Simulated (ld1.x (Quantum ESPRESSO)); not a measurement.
# Pseudopotential generation for Ru

System: ruthenium (Ru, Z = 44), core [Ar] 3d10, reference valence 4s2 4p6 4d7.5 5s0.5 5p0, valence charge 16.
Method: PAW potential, PBE, scalar-relativistic, made with ld1.x (Quantum ESPRESSO) 7.5.

**Input**
```
 &input
   title='Ru', zed=44., rel=1, dft='PBE', iswitch=3,
   config='[Kr] 4d7.5 5s0.5 5p0',
   nld=3, rlderiv=2.15, eminld=-8.0, emaxld=5.0, deld=0.04
 /
 &inputp
   pseudotype=3, lpaw=.true., tm=.true., lloc=-1, rcloc=1.30,
   nlcc=.true., rcore=1.50,
   which_augfun='BG', rmatch_augfun=1.10,
   file_pseudopw='Ru.UPF', file_wfcaegen='ae.wfc', file_wfcncgen='nc.wfc', file_beta='beta', file_chi='chi', file_wfcusgen='us.wfc'
 /
6
4S  1  0   2.00   0.00  1.55  1.65  0.0
5S  2  0   0.50   0.00  1.55  1.65  0.0
4P  2  1   6.00   0.00  1.50  1.95  0.0
5P  3  1   0.00   0.00  1.50  1.95  0.0
4D  3  2   7.50   0.00  1.20  1.55  0.0
4D  3  2   0.00   3.85  1.20  1.55  0.0
 &test
   configts(1)='4s2 4p6 4d7.5 5s0.5 5p0'
 /
```

**Input of the test run**
```
 &input
   title='Ru', zed=44., rel=1, dft='PBE', iswitch=2,
   config='[Kr] 4d7.5 5s0.5 5p0'
 /
 &test
   file_pseudo='Ru.UPF', nconf=8,
   configts(1)='4s2 4p6 4d7.5 5s0.5 5p0',
   configts(2)='4s2 4p6 4d7 5s1 5p0',
   configts(3)='4s2 4p6 4d7 5s0 5p0',
   configts(4)='4s2 4p6 4d6 5s0 5p0',
   configts(5)='4s2 4p6 4d6 5s1 5p1',
   configts(6)='4s2 4p6 4d5 5s0 5p0',
   configts(7)='4s1 4p6 4d7 5s1 5p0',
   configts(8)='4s2 4p6 4d7 5s0 5p1'
 /
```

Hardware: 1 CPU thread, shared host.

Command:
```bash
ld1.x < Ru.in > Ru.out
```

**Log**
```
     Program LD1 v.7.5
     --------------------------- All-electron run ----------------------------

     Ru
     scalar relativistic calculation

     atomic number is 44.00
     dft =PBE   lsd =0 sic =0 latt =0  beta=0.20 tr2=1.0E-14
     Exchange-correlation= PBE
                           (   1   4   3   4   0   0   0)
     mesh =1233 r(mesh) = 101.06970 a.u. xmin = -7.00 dx = 0.01250
     1 Ry =  13.60569312 eV, c = 137.03599908

     n l     nl                  e(Ry)          e(Ha)          e(eV)
     1 0     1S 1( 2.00)     -1612.2761      -806.1381    -21936.1340
     2 0     2S 1( 2.00)      -231.7119      -115.8559     -3152.6007
     2 1     2P 1( 6.00)      -207.5084      -103.7542     -2823.2959
     3 0     3S 1( 2.00)       -40.7107       -20.3554      -553.8976
     3 1     3P 1( 6.00)       -32.7566       -16.3783      -445.6758
     4 0     4S 1( 2.00)        -5.5052        -2.7526       -74.9014
     4 1     4P 1( 6.00)        -3.3080        -1.6540       -45.0070
     3 2     3D 1(10.00)       -19.9595        -9.9797      -271.5622
     4 2     4D 1( 7.50)        -0.3025        -0.1512        -4.1156
     5 0     5S 1( 0.50)        -0.2792        -0.1396        -3.7989
     5 1     5P 1( 0.00)        -0.0520        -0.0260        -0.7077

     final scf error:  7.2E-15 reached in  30 iterations

     Etot =   -9061.533934 Ry,   -4530.766967 Ha, -123288.449923 eV

     Ekin =    9370.510358 Ry,    4685.255179 Ha,  127492.288342 eV
     Encl =  -21863.903218 Ry,  -10931.951609 Ha, -297473.557658 eV
     Eh   =    3698.761633 Ry,    1849.380816 Ha,   50324.215712 eV
     Exc  =    -266.902707 Ry,    -133.451353 Ha,   -3631.396320 eV

     normalization and overlap integrals

     s(1S/1S) =  1.000000  <r> =   0.0334  <r2> =    0.0015  r(max) =   0.0216
     s(2S/2S) =  1.000000  <r> =   0.1457  <r2> =    0.0250  r(max) =   0.1229
     s(2P/2P) =  1.000000  <r> =   0.1270  <r2> =    0.0197  r(max) =   0.0981
     s(3S/3S) =  1.000000  <r> =   0.4027  <r2> =    0.1856  r(max) =   0.3600
     s(3P/3P) =  1.000000  <r> =   0.4030  <r2> =    0.1888  r(max) =   0.3555
     s(4S/4S) =  1.000000  <r> =   1.0202  <r2> =    1.1804  r(max) =   0.9193
     s(4P/4P) =  1.000000  <r> =   1.1314  <r2> =    1.4703  r(max) =   0.9785
     s(3D/3D) =  1.000000  <r> =   0.3841  <r2> =    0.1767  r(max) =   0.3022
     s(4D/4D) =  1.000000  <r> =   1.7585  <r2> =    3.9440  r(max) =   1.2255
     s(5S/5S) =  1.000000  <r> =   3.4902  <r2> =   14.1872  r(max) =   2.7963
     s(5P/5P) =  1.000000  <r> =   5.6914  <r2> =   39.2577  r(max) =   4.1716

     ------------------------ End of All-electron run ------------------------

     --------------------- Generating PAW atomic setup --------------------

      Generating local potential from pseudized AE potential:
      Matching radius rcloc =   1.3000

      Local pseudo, rcloc= 1.304 Estimated cut-off energy=    14.84 Ry

      Computing core charge for nlcc:

       r > 1.52 : true rho core
       r < 1.52 : rho core = a sin(br)/r    a=   0.02  b=   1.93

      Integrated core pseudo-charge :   0.01
      Wfc-us  4S rcutus= 1.634  Estimated cut-off energy=    20.54 Ry
      Wfc-us  5S rcutus= 1.634  Estimated cut-off energy=    41.25 Ry
      Wfc-us  4P rcutus= 1.946  Estimated cut-off energy=    22.79 Ry
      Wfc-us  5P rcutus= 1.946  Estimated cut-off energy=    42.51 Ry
      Wfc-us  4D rcutus= 1.554  Estimated cut-off energy=    46.99 Ry
      Wfc-us  4D rcutus= 1.554  Estimated cut-off energy=    74.79 Ry

     Required augmentation: BG   radius:    1.100000
     Message from routine us2paw:
     WARNING: using Bloechl style augmentation functions is not a good idea, as analytical overlap are not implemented in pwscf: use BESSEL or GAUSS instead.
     Message from routine us2paw:
     WARNING: using Bloechl style augmentation functions is not a good idea, as analytical overlap are not implemented in pwscf: use BESSEL or GAUSS instead.
     Message from routine us2paw:
     WARNING: using Bloechl style augmentation functions is not a good idea, as analytical overlap are not implemented in pwscf: use BESSEL or GAUSS instead.
     Message from routine us2paw:
     WARNING: using Bloechl style augmentation functions is not a good idea, as analytical overlap are not implemented in pwscf: use BESSEL or GAUSS instead.
     Message from routine us2paw:
     WARNING: using Bloechl style augmentation functions is not a good idea, as analytical overlap are not implemented in pwscf: use BESSEL or GAUSS instead.
     Message from routine us2paw:
     WARNING: using Bloechl style augmentation functions is not a good idea, as analytical overlap are not implemented in pwscf: use BESSEL or GAUSS instead.
     Message from routine us2paw:
     WARNING: using Bloechl style augmentation functions is not a good idea, as analytical overlap are not implemented in pwscf: use BESSEL or GAUSS instead.
     Message from routine us2paw:
     WARNING: using Bloechl style augmentation functions is not a good idea, as analytical overlap are not implemented in pwscf: use BESSEL or GAUSS instead.
     Message from routine us2paw:
     WARNING: using Bloechl style augmentation functions is not a good idea, as analytical overlap are not implemented in pwscf: use BESSEL or GAUSS instead.
     Message from routine us2paw:
     WARNING: using Bloechl style augmentation functions is not a good idea, as analytical overlap are not implemented in pwscf: use BESSEL or GAUSS instead.
     Message from routine us2paw:
     WARNING: using Bloechl style augmentation functions is not a good idea, as analytical overlap are not implemented in pwscf: use BESSEL or GAUSS instead.
     Message from routine us2paw:
     WARNING: using Bloechl style augmentation functions is not a good idea, as analytical overlap are not implemented in pwscf: use BESSEL or GAUSS instead.
     Message from routine us2paw:
     WARNING: using Bloechl style augmentation functions is not a good idea, as analytical overlap are not implemented in pwscf: use BESSEL or GAUSS instead.
     Message from routine us2paw:
     WARNING: using Bloechl style augmentation functions is not a good idea, as analytical overlap are not implemented in pwscf: use BESSEL or GAUSS instead.
     Message from routine us2paw:
     WARNING: using Bloechl style augmentation functions is not a good idea, as analytical overlap are not implemented in pwscf: use BESSEL or GAUSS instead.
     Message from routine us2paw:
     WARNING: using Bloechl style augmentation functions is not a good idea, as analytical overlap are not implemented in pwscf: use BESSEL or GAUSS instead.
     Message from routine us2paw:
     WARNING: using Bloechl style augmentation functions is not a good idea, as analytical overlap are not implemented in pwscf: use BESSEL or GAUSS instead.
     Message from routine us2paw:
     WARNING: using Bloechl style augmentation functions is not a good idea, as analytical overlap are not implemented in pwscf: use BESSEL or GAUSS instead.
     Message from routine us2paw:
     WARNING: using Bloechl style augmentation functions is not a good idea, as analytical overlap are not implemented in pwscf: use BESSEL or GAUSS instead.
     Message from routine us2paw:
     WARNING: using Bloechl style augmentation functions is not a good idea, as analytical overlap are not implemented in pwscf: use BESSEL or GAUSS instead.
     Message from routine us2paw:
     WARNING: using Bloechl style augmentation functions is not a good idea, as analytical overlap are not implemented in pwscf: use BESSEL or GAUSS instead.
     Message from routine us2paw:
     WARNING: using Bloechl style augmentation functions is not a good idea, as analytical overlap are not implemented in pwscf: use BESSEL or GAUSS instead.
     Message from routine us2paw:
     WARNING: using Bloechl style augmentation functions is not a good idea, as analytical overlap are not implemented in pwscf: use BESSEL or GAUSS instead.
     Message from routine us2paw:
     WARNING: using Bloechl style augmentation functions is not a good idea, as analytical overlap are not implemented in pwscf: use BESSEL or GAUSS instead.
     Message from routine us2paw:
     WARNING: using Bloechl style augmentation functions is not a good idea, as analytical overlap are not implemented in pwscf: use BESSEL or GAUSS instead.
     Message from routine us2paw:
     WARNING: using Bloechl style augmentation functions is not a good idea, as analytical overlap are not implemented in pwscf: use BESSEL or GAUSS instead.
     Gaussians generated with zeta:    25.571410

     Estimated PAW energy = -431.020224 Ryd

     The PAW screened D coefficients
    13.93670     5.84251     0.00000     0.00000     0.00000     0.00000
     5.84251     2.28011     0.00000     0.00000     0.00000     0.00000
     0.00000     0.00000     0.13359     1.14776     0.00000     0.00000
     0.00000     0.00000     1.14776     0.47545     0.00000     0.00000
     0.00000     0.00000     0.00000     0.00000     0.21844     0.33338
     0.00000     0.00000     0.00000     0.00000     0.33338     0.28990

     The PAW descreened D coefficients (US)
    -3.54637    -2.88456     0.00000     0.00000     0.00000     0.00000
    -2.88456    -1.63974     0.00000     0.00000     0.00000     0.00000
     0.00000     0.00000    10.11040    -2.28125     0.00000     0.00000
     0.00000     0.00000    -2.28125    -1.96265     0.00000     0.00000
     0.00000     0.00000     0.00000     0.00000     1.17556     0.70092
     0.00000     0.00000     0.00000     0.00000     0.70092    -0.01024

     ------------------- End of pseudopotential generation -------------------

     --------------------------- All-electron run ----------------------------

     Ru
     scalar relativistic calculation

     atomic number is 44.00
     dft = SLA  PW   PBX  PBC   lsd =0 sic =0 latt =0  beta=0.20 tr2=1.0E-14
     Exchange-correlation=  SLA  PW   PBX  PBC
                           (   1   4   3   4   0   0   0)
     mesh =1233 r(mesh) = 101.06970 a.u. xmin = -7.00 dx = 0.01250
     1 Ry =  13.60569312 eV, c = 137.03599908

     n l     nl                  e(Ry)          e(Ha)          e(eV)
     1 0     1S 1( 2.00)     -1612.2761      -806.1381    -21936.1340
     2 0     2S 1( 2.00)      -231.7119      -115.8559     -3152.6007
     2 1     2P 1( 6.00)      -207.5084      -103.7542     -2823.2959
     3 0     3S 1( 2.00)       -40.7107       -20.3554      -553.8976
     3 1     3P 1( 6.00)       -32.7566       -16.3783      -445.6758
     4 0     4S 1( 2.00)        -5.5052        -2.7526       -74.9014
     4 1     4P 1( 6.00)        -3.3080        -1.6540       -45.0070
     3 2     3D 1(10.00)       -19.9595        -9.9797      -271.5622
     4 2     4D 1( 7.50)        -0.3025        -0.1512        -4.1156
     5 0     5S 1( 0.50)        -0.2792        -0.1396        -3.7989
     5 1     5P 1( 0.00)        -0.0520        -0.0260        -0.7077

     final scf error:  7.2E-15 reached in  30 iterations

     Etot =   -9061.533934 Ry,   -4530.766967 Ha, -123288.449923 eV

     Ekin =    9370.510358 Ry,    4685.255179 Ha,  127492.288342 eV
     Encl =  -21863.903218 Ry,  -10931.951609 Ha, -297473.557658 eV
     Eh   =    3698.761633 Ry,    1849.380816 Ha,   50324.215712 eV
     Exc  =    -266.902707 Ry,    -133.451353 Ha,   -3631.396320 eV

     normalization and overlap integrals

     s(1S/1S) =  1.000000  <r> =   0.0334  <r2> =    0.0015  r(max) =   0.0216
     s(2S/2S) =  1.000000  <r> =   0.1457  <r2> =    0.0250  r(max) =   0.1229
     s(2P/2P) =  1.000000  <r> =   0.1270  <r2> =    0.0197  r(max) =   0.0981
     s(3S/3S) =  1.000000  <r> =   0.4027  <r2> =    0.1856  r(max) =   0.3600
     s(3P/3P) =  1.000000  <r> =   0.4030  <r2> =    0.1888  r(max) =   0.3555
     s(4S/4S) =  1.000000  <r> =   1.0202  <r2> =    1.1804  r(max) =   0.9193
     s(4P/4P) =  1.000000  <r> =   1.1314  <r2> =    1.4703  r(max) =   0.9785
     s(3D/3D) =  1.000000  <r> =   0.3841  <r2> =    0.1767  r(max) =   0.3022
     s(4D/4D) =  1.000000  <r> =   1.7585  <r2> =    3.9440  r(max) =   1.2255
     s(5S/5S) =  1.000000  <r> =   3.4902  <r2> =   14.1872  r(max) =   2.7963
     s(5P/5P) =  1.000000  <r> =   5.6914  <r2> =   39.2577  r(max) =   4.1716

     ------------------------ End of All-electron run ------------------------

     Computing logarithmic derivative in   2.13738
     Computing logarithmic derivative in   2.13738
     Computing the partial wave expansion
     R is outside the sphere for l=    0 j= 0.00
     R is outside the sphere for l=    0 j= 0.00
     R is outside the sphere for l=    1 j= 0.00
     R is outside the sphere for l=    1 j= 0.00
     R is outside the sphere for l=    2 j= 0.00
     R is outside the sphere for l=    2 j= 0.00

     ---------------------- Testing the pseudopotential ----------------------

     Ru
     scalar relativistic calculation

     atomic number is 44.00   valence charge is 16.00
     dft = SLA  PW   PBX  PBC   lsd =0 sic =0 latt =0  beta=0.20 tr2=1.0E-14
     mesh =1233 r(mesh) = 101.06970 xmin = -7.00 dx = 0.01250

     n l     nl             e AE (Ry)        e PS (Ry)    De AE-PS (Ry)
     1 0     4S   1( 2.00)       -5.50515       -5.50514       -0.00001
     2 1     4P   1( 6.00)       -3.30795       -3.30794       -0.00002
     3 2     4D   1( 7.50)       -0.30249       -0.30249       -0.00000
     2 0     5S   1( 0.50)       -0.27921       -0.27921        0.00000
     3 1     5P   1( 0.00)       -0.05202       -0.05202        0.00000

     eps = 8.7E-15  iter = 13

     Etot =   -9061.533934 Ry,   -4530.766967 Ha, -123288.449923 eV
     Etotps =  -431.020225 Ry,    -215.510113 Ha,   -5864.328916 eV

     Ekin =     260.741039 Ry,     130.370520 Ha,    3547.562563 eV
     Encl =    -587.660778 Ry,    -293.830389 Ha,   -7995.532208 eV
     Ehrt =     162.802322 Ry,      81.401161 Ha,    2215.038436 eV
     Ecxc =    -266.902809 Ry,    -133.451404 Ha,   -3631.397708 eV
     (Ecc =      -0.003198 Ry,      -0.001599 Ha,      -0.043511 eV)

     ---------------------- End of pseudopotential test ----------------------
```

**Output of the test run (extracts)**
```
     ---------------------- Testing the pseudopotential ----------------------

     Ru
     scalar relativistic calculation

     atomic number is 44.00   valence charge is 16.00
     dft =SLA  PW   PBX  PBC   lsd =0 sic =0 latt =0  beta=0.20 tr2=1.0E-14
     mesh =1233 r(mesh) = 101.06970 xmin = -7.00 dx = 0.01250

     n l     nl             e AE (Ry)        e PS (Ry)    De AE-PS (Ry)
     1 0     4S   1( 2.00)       -5.50515       -5.50514       -0.00001
     2 1     4P   1( 6.00)       -3.30795       -3.30794       -0.00002
     3 2     4D   1( 7.50)       -0.30249       -0.30249       -0.00000
     2 0     5S   1( 0.50)       -0.27921       -0.27921        0.00000
     3 1     5P   1( 0.00)       -0.05202       -0.05202        0.00000

     eps = 8.9E-15  iter = 13

     Etot =   -9061.533934 Ry,   -4530.766967 Ha, -123288.449923 eV
     Etotps =  -431.020225 Ry,    -215.510113 Ha,   -5864.328916 eV

     Ekin =     260.741039 Ry,     130.370520 Ha,    3547.562563 eV
     Encl =    -587.660778 Ry,    -293.830389 Ha,   -7995.532208 eV
     Ehrt =     162.802322 Ry,      81.401161 Ha,    2215.038436 eV
     Ecxc =    -266.902809 Ry,    -133.451404 Ha,   -3631.397708 eV
     (Ecc =      -0.003198 Ry,      -0.001599 Ha,      -0.043511 eV)

     ---------------------- End of pseudopotential test ----------------------
```

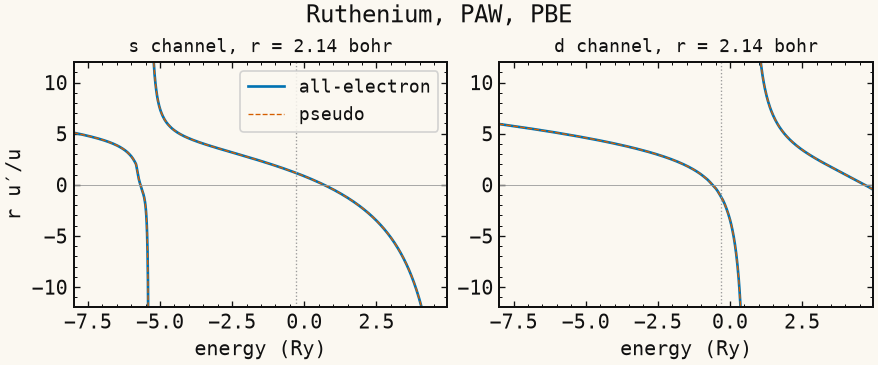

Figure 1. Logarithmic derivatives r u′/u at the test radius against energy, all-electron atom (solid) and pseudo-atom (dashed). Here u = r R(r). The dotted line marks the reference energy of the channel. Not drawn: p: not judged.

- Zeros of the logarithmic derivative: s: all-electron -5.7 and 0.7 Ry, pseudo -5.7 and 0.7 Ry; d: all-electron -0.6 and 4.7 Ry, pseudo -0.6 and 4.7 Ry.
- Poles, where the radial function vanishes at the test radius: s: all-electron at -5.4 Ry, pseudo at -5.4 Ry; d: all-electron at 0.6 Ry, pseudo at 0.6 Ry. The potential isn't sound: its overlap operator has a negative eigenvalue, -0.28. The p channel couldn't be tested for ghost states or cutoffs, since the overlap operator isn't positive definite there.

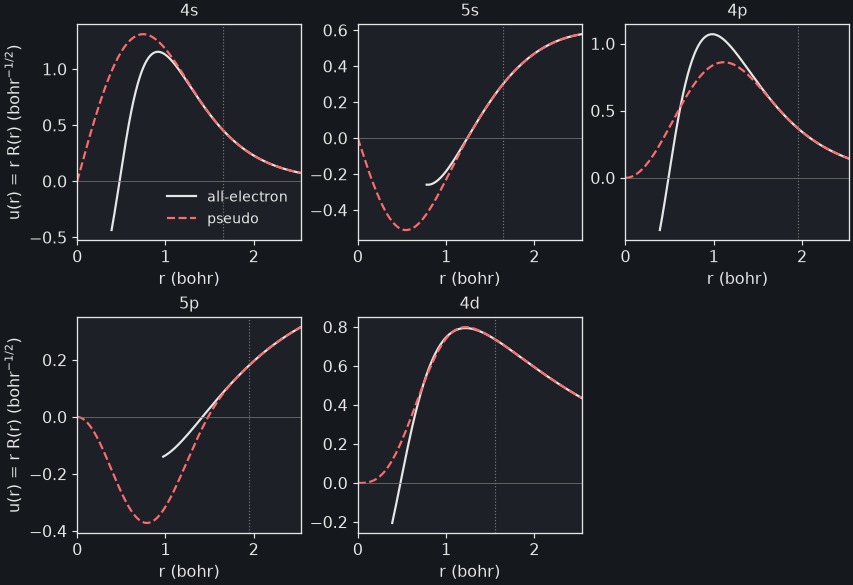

Figure 2. All-electron valence functions (solid) with their pseudo partners (dashed). Dotted lines mark the matching radii. The innermost oscillations of some all-electron curves aren't drawn. Pseudo-waves: 4s has no node; 5s has a node at about 1.2 bohr; 4p has no node; 5p has a node at about 1.5 bohr; 4d has no node. A node in 5s and 5p is allowed, since a lower shell of the same l is also in the valence.

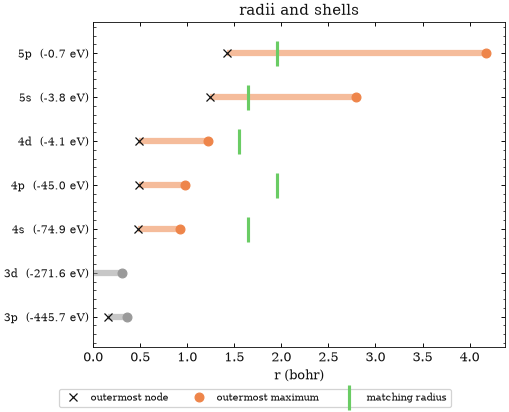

Figure 3. Outer shells of the all-electron reference atom: each bar runs from the outermost node (or the nucleus) to the outermost maximum of u(r); the tick is the radius chosen for the pseudo-wave. Shells without a tick have no pseudo-wave of their own. Levels, nodes and maxima are from ld1.x, scalar-relativistic.

- Radii against the shells: 4s: 1.65 bohr, outside the maximum; 4p: 1.95 bohr, outside the maximum; 4d: 1.55 bohr, outside the maximum; 5s: 1.65 bohr, between node and maximum; 5p: 1.95 bohr, between node and maximum.

**Summary**

- outcome: generated, but the overlap operator is not positive, so unusable
- configuration tests: test run stopped at test 1 of 7 (negative rho)
- lowest eigenvalue of the overlap operator S in a Bessel basis (separate test): -0.28 (p channel); it is negative, so in a basis up to 400 Ry S is not positive definite
- range over which the phases arctan(r u′/u) at the test radius agree within 0.05 rad (a looser test near the poles than one of phase shifts): s: over the whole range computed; d: over the whole range computed; p: not judged
- wall time: 1.3 s

**Remarks**

The p channel couldn't be tested for ghost states or cutoffs, since the overlap operator isn't positive definite there.
